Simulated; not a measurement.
**A single-point run on BeN2**

The system is BeN2, a known structure type filled with other elements, at an estimated volume. Wanted, at the geometry given: its forces and stress, its levels, and how its atoms share the electrons.

Computed, not measured: unnamed code, DFT, r2SCAN, no spin polarisation, plane waves, PAW.

### Step 1. Geometry

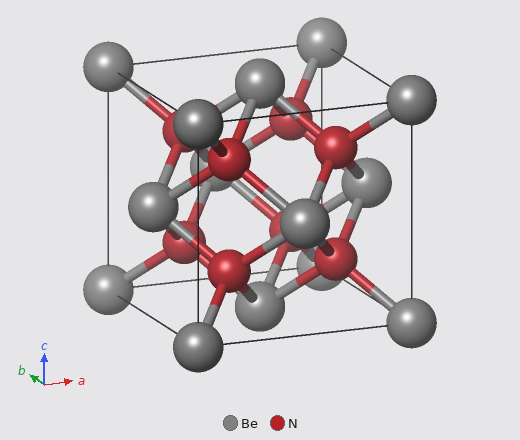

The cell, seen slightly off an axis (beryllium grey, nitrogen red). The cell drawn here is the conventional one.

Symmetry: Fm-3m, No. 225, cubic system. Conventional cell: a = 4.308 Å, b = 4.308 Å, c = 4.308 Å, α = 90.00°, β = 90.00°, γ = 90.00°. Be (site symmetry m-3m) is surrounded by 8 N at 1.87 Å. N (site symmetry -43m) has 4 Be at 1.87 Å as nearest neighbours.

Its coordinates follow in the input file.

It is a restart: the density comes from an earlier run on this cell.

### Step 2. The run

input.yaml

```yaml
crystal:
  lattice:
    - [0.0, 2.154003, 2.154003]
    - [2.154003, 0.0, 2.154003]
    - [2.154003, 2.154003, 0.0]
  atoms:
    - { symbol: Be, position: [0.0, 0.0, 0.0] }
    - { symbol: "N", position: [0.25, 0.25, 0.25] }
    - { symbol: "N", position: [0.75, 0.75, 0.75] }
  symmetry: { tolerance: 0.0003 }
kpoints:
  mp_grid: { grid: [13, 13, 13], shift: [0, 0, 0] }
  band_path:
    path:
      - [0.0, 0.0, 0.0]
      - [0.5, 0.0, 0.5]
      - [0.625, 0.25, 0.625]
      - [0.375, 0.375, 0.75]
      - [0.0, 0.0, 0.0]
      - [0.5, 0.5, 0.5]
      - [0.5, 0.25, 0.75]
      - [0.5, 0.0, 0.5]
    npoints: 8
magnetization:
  spin_polarized: false
scf:
  occupations: { method: fermi_dirac }
  lower_state_search: "off"
  max_iter: 200
hamiltonian:
  pseudopotentials: { kind: paw }
  xc: r2scan
basis:
  ecutwfc: 500
  fft_grid_basis: typed
output:
  forces: true
  stress: true
  eigenvalues: true
  bader: true
  populations: true
  elf: true
  write_potential: true
  volumetric_format: npy
  dos:
    e_range: [-12, 8]
    de: 0.05
    projected: { site_lists: { Be: [Be], "N": ["N"] } }
checkpoint:
  read: saved_state
```

Log:

```text
Warning: RAYON_NUM_THREADS=1 ignored (pool sized by the plan → 1); use --threads N
Engine: dft, aarch64-unknown-linux-gnu
Pseudopotentials: kind: paw
Pseudopotential: Be, paw, valence charge 2, recommended cutoff 500 eV (meta_gga), Be.paw
Pseudopotential: N, paw, valence charge 5, recommended cutoff 500 eV (meta_gga), N.paw
Functional definition: r2SCAN
  parameter k0 = 0.174
  parameter k1 = 0.065
  parameter a1 = 4.9479
  exchange = r2scan_x(k0 = k0, k1 = k1, a1 = a1)
  correlation = r2scan_c
Crystal: 3 atoms, lattice volume = 19.988 Å³
Basis set: ecut = 500 eV, 531 PW (Γ), exchange–correlation on 96×96×96 points (64 copies of the dense FFT grid, shifted against one another)
Bands: 10, of which v1, the nominal top of the filled ones, is band 6 counted from 1 (5 counted from 0)
Symmetry: 48 space group operations
Space group: Fm-3m (ITA 225), of the structure as read, at distance tolerance 8.1e-4 Å
k-points: 84 of 2197
Non-local potential: Be, projectors of the file, l = 0: 2, l = 1: 2, l = 2: 1
Non-local potential: N, projectors of the file, l = 0: 2, l = 1: 2, l = 2: 1
PAW form: soft (Blöchl's): semilocal exchange-correlation on the pseudo side does not see the compensation charge
PAW frozen core: Be, regenerated for the run's functional (the file was generated under x = pbe(κ = 0.804, μ = 0.2195149727645171), c = pbe(β = 0.06672455060314922))
PAW frozen core: N, regenerated for the run's functional (the file was generated under x = pbe(κ = 0.804, μ = 0.2195149727645171), c = pbe(β = 0.06672455060314922))
PAW one-centre angular grid: Be, 302 points (default); XC on 255 of its mesh's 2635 points in the sphere
PAW one-centre angular grid: N, 302 points (default); XC on 160 Gauss nodes
Initial density: read from a saved state, or passed on in memory by an earlier SCF of this step, an earlier step, the calling program or the single point that the run made first
Initial wavefunctions: pseudopotential atomic-orbital guess
Functional: x = r2scan, c = r2scan; τ floored in thin density (d = 2e-4 eV/Å³)
iter 1 solved again at ethr=4.26e-7 eV; its pass at ethr=3.10e-3 eV (dr2=5.11e-5 eV) is discarded
SCF iter   1: F=-858.483985 eV  HF=-858.483560 eV  |F-HF|=4.24e-4  |Δ(HF+E_count)|=         —  Δρ=6.32e-4  dr2=2.92e-5  dr2_τ=6.96e-4  ethr=4.26e-7  ⟨swp⟩=3.1  Hψ=7760  notcnv=0
preconditioner: auto → none  [metal: Δε(μ)=0.002 eV  Ē_g=15.347 eV  σ=0.100 eV  W_gap=0.01  n_scr=0 (ndim 8)  ℏωp=28.8 eV  f_vac=0.000  D(μ)=0.94/eV (n_scr^D=8)]
SCF iter   2: F=-858.484022 eV  HF=-858.484007 eV  |F-HF|=1.45e-5  |Δ(HF+E_count)|=   4.47e-4  Δρ=2.67e-4  dr2=2.66e-6  dr2_τ=5.50e-6  ethr=2.43e-7  ⟨swp⟩=2.0  Hψ=1393  notcnv=0
SCF iter   3: F=-858.484022 eV  HF=-858.484019 eV  |F-HF|=3.01e-6  |Δ(HF+E_count)|=   1.17e-5  Δρ=1.20e-4  dr2=4.63e-7  dr2_τ=1.04e-6  ethr=2.22e-8  ⟨swp⟩=2.0  Hψ=1348  notcnv=0
SCF iter   4: F=-858.484022 eV  HF=-858.484022 eV  |F-HF|=7.83e-9  |Δ(HF+E_count)|=   3.06e-6  Δρ=6.37e-6  dr2=2.02e-9  dr2_τ=1.95e-9  ethr=8.33e-10  ⟨swp⟩=9.0  Hψ=6180  notcnv=0
SCF 1 converged in 4 iterations: F = -858.484022 eV  dr2 = 2.02e-9
NSCF: frozen V_eff on 57 k-points
SCF converged after 4 iterations
Free energy (F): -858.484022 eV
Harris-Foulkes:  -858.484022 eV  (|F-HF|=7.83e-9)
Internal energy: -858.453323 eV  (E = F + TS)
E sigma→0 (E₀):  -858.468673 eV
Entropy (-TS):   -0.030699 eV (-10.233 meV/atom)
Fermi energy:    9.450847 eV
--- Per-component energies (eV) ---
  E_band       = 14.934338
  E_kinetic    = 274.418314
  E_local      = -298.314273  (includes V_loc(G=0)·N_el)
  E_nonlocal   = 97.784378
  E_hartree    = 78.562244
  E_xc         = -136.445019
  E_vxc        = -190.406575  (∫ρ·V_xc dr)
  E_paw        = -315.940034  (= ΣΔE_a)
  E_vpaw       = -37.082596  (= ΣTr[D̂ρ^β])
  E_aug_tail   = 0.000039  (compensation charges beyond the density's cutoff)
  E_vtau       = 11.410949  (kinetic-family band-sum trace: ∫τ·v_τ [+ j·A + Jᵃ·Aᵃ] dr)
  E_ewald      = -558.447816
  E_core_change = -0.071156  (= ΣΔE_core)
  E_smearing   = -0.030699  (= −TS)
  E_closure    = -0.000000  (closes the sum)
  Σ components = -858.484022   (vs F -858.484022, Δ=0.00e0)
--- Forces (eV/Å), atoms counted from 1 ---
  atom   1  Be    -0.00000000     0.00000000     0.00000000
  atom   2  N     -0.00000000    -0.00000000     0.00000000
  atom   3  N      0.00000000     0.00000000    -0.00000000
  max |Σ_I F_I| component: 9.25e-18 eV/Å
--- Stress (GPa, compression-positive) ---
       15.211354       0.000000       0.000000
       -0.000000      15.211354      -0.000000
       -0.000000       0.000000      15.211354
  P = ⅓ Tr σ = 15.2114 GPa (152.114 kbar)
--- Band table (eV; the first three rows and the last of 84) ---
  k-point 0: bands = ["-11.3661", "-0.1821", "5.5579", "5.5579", "5.5579", "10.2115", "10.2115", "10.2115", "18.6855", "18.6855"]
  k-point 1: bands = ["-11.2629", "-0.4816", "5.5554", "5.5554", "5.5811", "10.0568", "10.0568", "10.1721", "18.8917", "18.8917"]
  k-point 2: bands = ["-10.9545", "-1.3074", "5.5599", "5.5599", "5.6862", "9.6304", "9.6304", "9.9951", "19.4991", "19.4991"]
  k-point 83: bands = ["-6.5453", "-5.9811", "0.9892", "1.1595", "6.7784", "7.8053", "12.6262", "12.8559", "20.9825", "22.7322"]
--- Löwdin populations: 3 sites ---
  site symbol       q [e]
     0     Be      0.4022
     1      N      5.6939
     2      N      5.6939
  spilling = 0.017506 (of n_electrons = 12.000000)
--- Bader charges: 3 sites ---
  site symbol  charge [e]  shift [e]
     0     Be      1.7485     0.0000
     1      N     -0.8743     0.0000
     2      N     -0.8743     0.0000
  estimated error of the sums over rays = 9.9e-5 e
```

Wall time 17 s (1 thread of an Arm CPU, shared host); peak memory 0.35 GiB.

### Step 3. Forces on the atoms, stress on the cell

All forces vanish by the symmetry of the sites.

Diagonalising the stress gives 15.21, 15.21, 15.21 GPa, so P = 15.21 GPa (positive in compression).

### Step 4. Bands along the path

bands.tsv at the labelled points (eV, zero at the Fermi level):

```tsv
point	band 6	band 7	band 8	band 9	band 10
Γ	0.76	0.76	0.76	9.23	9.23
X	2.81	2.81	3.99	7.95	15.48
U	1.38	1.45	3.61	10.35	16.04
K	1.38	1.45	3.61	10.35	16.04
Γ	0.76	0.76	0.76	9.23	9.23
L	-2.21	-2.09	-1.65	14.50	14.50
W	-2.15	3.27	3.48	11.69	13.01
X	2.81	2.81	3.99	7.95	15.48
```

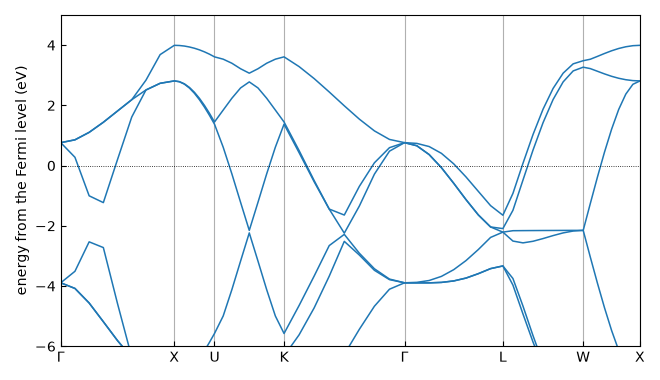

Bands along the path (those far from the Fermi level are not drawn).

### Step 5. States by energy

States per cell by energy window, from dos.tsv and pdos.tsv (tetrahedra; eV from the Fermi level):

```tsv
from	to	total	N s	N p
-8.0	-7.0	0.78	0.02	0.71
-7.0	-6.0	1.08	0.04	0.99
-6.0	-5.0	1.03	0.05	0.94
-5.0	-4.0	1.01	0.07	0.91
-4.0	-3.0	0.99	0.08	0.87
-3.0	-2.0	0.63	0.07	0.54
-2.0	-1.0	1.03	0.08	0.92
-1.0	0.0	0.93	0.07	0.83
0.0	1.0	1.07	0.06	0.99
1.0	2.0	1.25	0.04	1.19
2.0	3.0	1.21	0.02	1.19
3.0	4.0	0.50	0.00	0.50
4.0	5.0	0.00	0.00	0.00
```

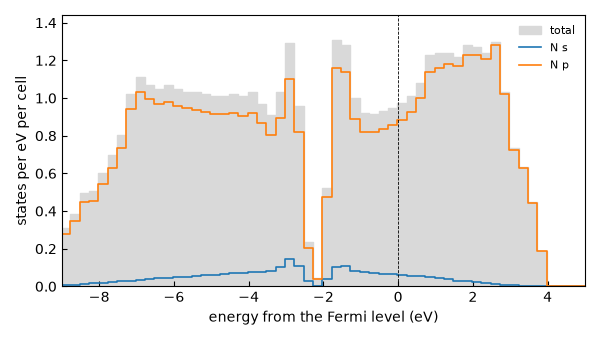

Total and projected density of states, in bins of 0.25 eV.

### Step 6. Atomic charges

Gathered by element (positive charge: electrons given up): Löwdin charges also hold the electrons that the projection spills.

```tsv
element	atoms	Bader charge (e)	Bader volume (Å³)	Löwdin charge (e)
Be	1	+1.75	1.3	+1.60
N	2	-0.87	9.3	-0.69
```

The Löwdin projection spills 1.8 % of the electrons and depends on the orbitals chosen; where it disagrees with Bader's partition, neither is an observable.

### Step 7. Real-space fields

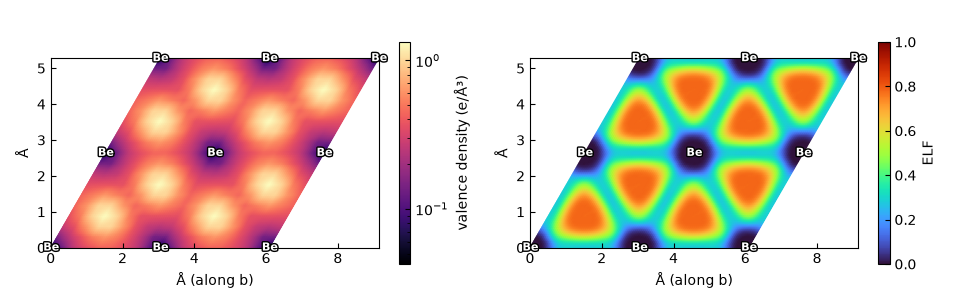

Valence density (left, log scale) and ELF (right) in the plane spanned by b and c at height 0.000 along a (axes of the input's cell); atoms within 0.2 Å are lettered, 2×2 cells. These are the smooth PAW fields, not the true ones near the nuclei.

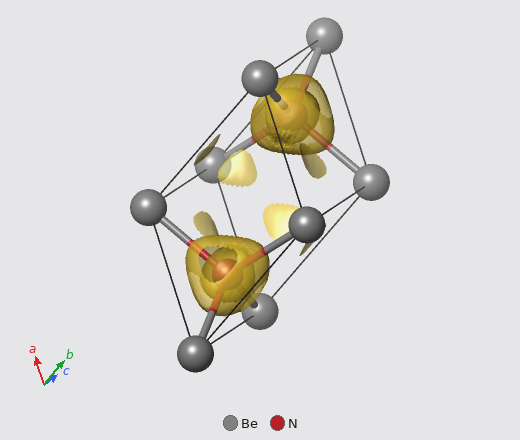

Surface of ELF = 0.77 in one cell.

At the density minimum on some short contacts:

```tsv
contact	length (Å)	minimum at (fraction)	density (e/Å³)	ELF
Be1–N2	1.865	none clear	–	–
N2–N3	2.154	0.50	0.449	0.28
```

### Step 8. What came out

| quantity | value |
| --- | --- |
| largest force | 0.000 eV/Å |
| pressure | 15.2 GPa |
| formation energy (elements from separate runs) | 1.50 eV/atom |
| character | metal |
| density of states, mean within 0.25 eV of the Fermi level | 0.96 per eV per cell |
| Bader charges | Be +1.75, N -0.87 e |

In words: It is a metal; within 0.25 eV of the Fermi level the density of states averages 0.96 per eV per cell, mostly N p (91 %). The pressure of 15.2 GPa says the cell is too small. Be loses most charge (+1.75 e on average) and N gains most (-0.87 e). Against the elements' reference phases (Be hcp, N2 molecule; separate runs with the same functional) the formation energy is 1.50 eV per atom, so at this geometry it is not bound against them.
